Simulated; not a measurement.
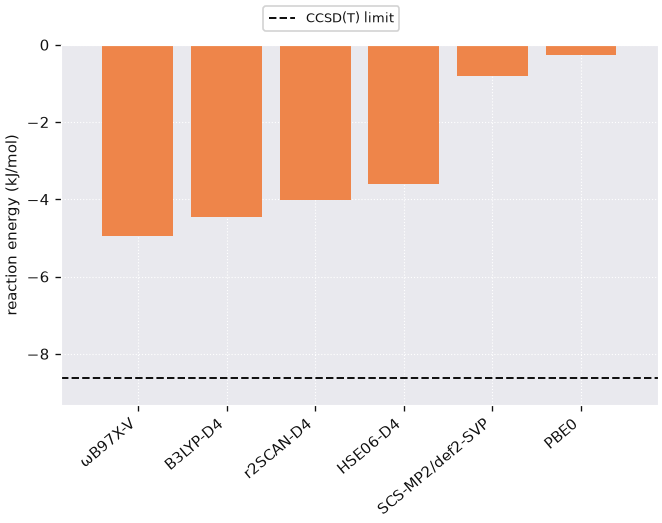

Electronic reaction energy of CH₅BO₂ (CB(O)O) + CH₃FO (OCF) → C₂H₆BFO₂ (CB(O)OCF) + H₂O (O) (SMILES in brackets) at several levels (functionals in def2-TZVPP unless a basis is named), isolated molecules at PBE0-D4 triple-zeta geometries, minima by their frequencies, no zero-point or thermal terms. The line is frozen-core CCSD(T) at the basis limit (MP2 extrapolated from triple and quadruple zeta, plus CCSD(T) less MP2 in a smaller set). No dispersion term is added to PBE0. The distance of SCS-MP2/def2-SVP to the limit includes basis error.

> Which level comes closest to the line (CCSD(T) limit), and which misses most?

Closest ωB97X-V (−4.9 kJ/mol), against −8.6 kJ/mol; farthest PBE0 (−0.3 kJ/mol).

> What range do the values span, the line included?

From −8.6 kJ/mol (CCSD(T) limit) to −0.3 kJ/mol (PBE0).

Caveats: one conformer of each flexible molecule.
